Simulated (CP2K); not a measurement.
# The C K edge of methoxyacetonitrile in the gas phase

The C K edge of one free molecule of methoxyacetonitrile (C₃H₅NO), computed by linear-response time-dependent DFT in CP2K (PBE with 45 % exact exchange, aug-cc-pVDZ basis) at a relaxed geometry; the core level is corrected by the GW2X method. Each line is drawn as a Gaussian of 0.5 eV full width. Dashed lines mark the ionisation thresholds.

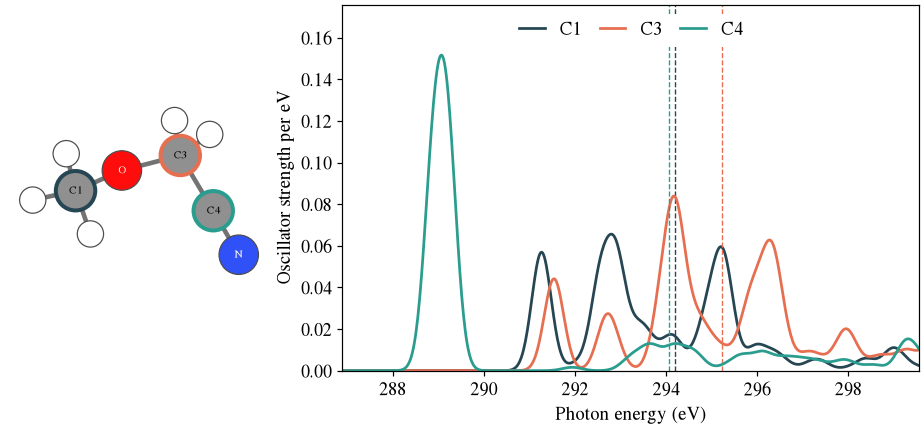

## Exercises

1. Which C atom has its first maximum at the lowest photon energy?
2. How far apart are the first maxima of C4 and C3?

## Answers

1. C4 (bonded to C and N), at 289.1 eV.
2. 2.5 eV.

The level of C3 is the deepest: its ionisation energy, 295.2 eV, exceeds that of C4 by 1.2 eV. Against measured spectra such C 1s lines come out up to 2.5 eV too high, by how much varies from molecule to molecule. Vibrations aren't included. Past the threshold the finite basis replaces the continuum by separate lines, which shouldn't be read one by one.

Measured cost: 30 s on 2 threads of Arm Neoverse V1, shared host (CP2K, core-level spectrum, PBEh(45%), all-electron, C3H5NO, 10 atoms, basis aug-cc-pVDZ).
